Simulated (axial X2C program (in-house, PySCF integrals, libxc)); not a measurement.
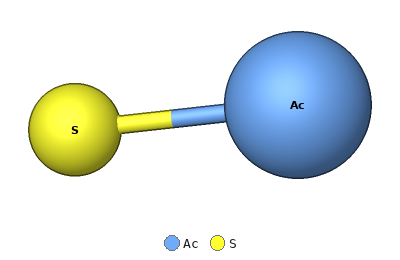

**Figure 1.** The molecule at the reference distance of 2.418 Å.

Relativistic diatomic calculation, with input and output: AcS⁺

- system: AcS⁺. The reference is closed-shell AcS⁺; the roots are vertical excitation energies. The distance is the PBE0 minimum at charge 1.
- method: EOM-EE-CCSD, two-component X2C with atomic mean-field Coulomb and Gaunt terms, Ac dyall-cv3z, S dyall-av3z (cores contracted) (axial X2C program (in-house, PySCF integrals, libxc))

The input:
```
{"zs": [89, 16], "q": 1, "bas": ["dyall-cv3z", "dyall-av3z"], "r0": 2.47, "eom": "ee", "thr": -2.0, "nmax": 88}
```

The line is the task of a batch: nuclear charges, charge, bases, a first guess of the distance and further settings. This report covers the levels named above. The log is that of the reference distance 2.418 Å.

Hardware: 1 thread of AMD EPYC (Zen 3), 24 GiB of memory available, shared host.

The run was one of a batch that the task file lists, launched with:
```bash
python <driver script> task.json out
```

Log:
```
two-component X2C + atomic mean field  HF
basis functions 264  fitting functions 1258  grid points 5081
iter        total energy     max residual
   1     -26116.963550712     5.86e+01
   2     -26118.778186917     5.43e+01
   3     -26120.231860502     4.61e+01
   4     -26121.745229333     3.39e+01
   5     -26123.473400028     7.90e+00
   6     -26123.647761828     1.39e+00
   7     -26123.696519732     1.04e+00
   8     -26123.710047713     4.13e-01
   9     -26123.715332260     8.02e-02
  10     -26123.716886184     2.43e-01
  11     -26123.718020282     1.33e-01
  12     -26123.718613965     8.18e-02
  13     -26123.718930291     3.13e-02
  14     -26123.719032935     2.56e-02
  15     -26123.719061901     9.53e-03
  16     -26123.719070565     3.93e-03
  17     -26123.719073132     4.09e-03
  18     -26123.719073775     3.19e-03
  19     -26123.719073935     1.80e-03
  20     -26123.719073982     6.07e-04
  21     -26123.719073997     1.95e-04
  22     -26123.719074001     2.89e-04
  23     -26123.719074003     1.14e-04
  24     -26123.719074003     1.02e-04
  25     -26123.719074003     3.87e-05
  26     -26123.719074003     3.71e-05
  27     -26123.719074003     6.55e-06
  28     -26123.719074003     1.04e-05
  29     -26123.719074003     3.90e-06
  30     -26123.719074003     2.14e-06
  31     -26123.719074003     7.27e-07
converged
one-electron -36095.04159663  Coulomb 10162.04963114  exact exchange -475.20698490  xc functional 0.00000000  nuclear repulsion 311.64116971  atomic mean-field constant -27.16129332
correlated 16  virtual 336  natural virtual 88  E(MP2) -0.382513489  MP2 remainder -0.079163772
iter   CCSD correlation   residual
   1     -0.306321004   1.63e-01
   2     -0.313642050   9.43e-02
   3     -0.317127477   2.90e-02
   4     -0.317344488   1.13e-02
   5     -0.317338531   4.84e-03
   6     -0.317355680   2.36e-03
   7     -0.317358390   1.35e-03
   8     -0.317359312   7.52e-04
   9     -0.317365977   3.77e-04
  10     -0.317362377   1.85e-04
  11     -0.317362624   8.47e-05
  12     -0.317361287   4.03e-05
  13     -0.317361431   2.03e-05
  14     -0.317361205   1.10e-05
  15     -0.317361206   6.00e-06
(T) -0.014512903366746066  T1 0.0331  D1 0.0560  max T2 0.029
EOM-EE-CCSD roots
2*Omega      energy/Eh   energy/eV  one-particle weight
    0       0.07710651      2.0982      0.921
    0       0.07953640      2.1643      0.919
    0       0.08191283      2.2290      0.921
    0       0.08319078      2.2637      0.918
    0       0.11548422      3.1425      0.916
    2       0.07717574      2.1001      0.921
    2       0.07872424      2.1422      0.920
    2       0.08434998      2.2953      0.917
    2       0.11368205      3.0934      0.915
    4       0.07736677      2.1053      0.921
    4       0.11433963      3.1113      0.914
    4       0.12020369      3.2709      0.915
    6       0.11641571      3.1678      0.914
```

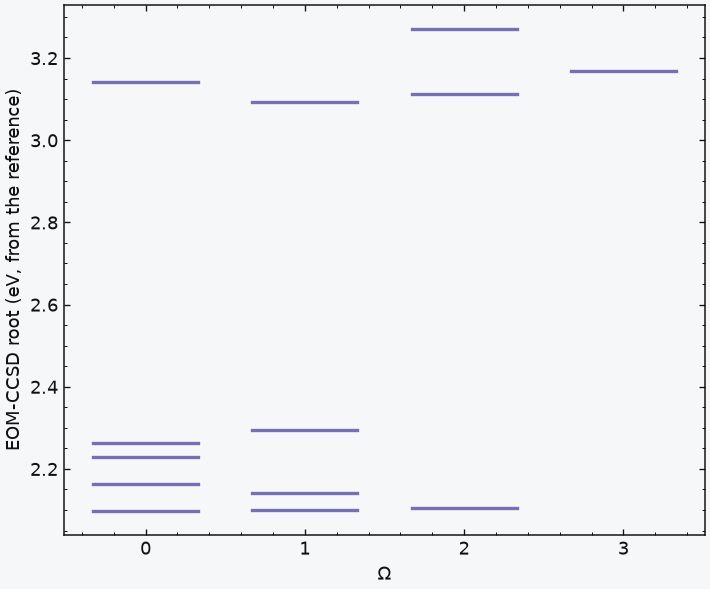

**Figure 2.** EOM-CCSD roots by Ω at 2.42 Å. The lowest has Ω = 0 and lies at 2.098 eV, with one-particle weight 0.92.

Key numbers:

- outcome: converged
- HF energy of the reference AcS⁺: −26123.71907 hartree
- MP2 energy of the reference AcS⁺: −26124.10159 hartree
- CCSD energy of the reference AcS⁺ (with the MP2 share of the virtual spinors left out of the coupled-cluster step): −26124.11560 hartree
- CCSD(T) energy of the reference AcS⁺: −26124.13011 hartree
- T1 diagnostic (spinor form; for a closed shell √2 times the usual value): 0.033
- wall time: 50 s
- peak memory: 1 GiB
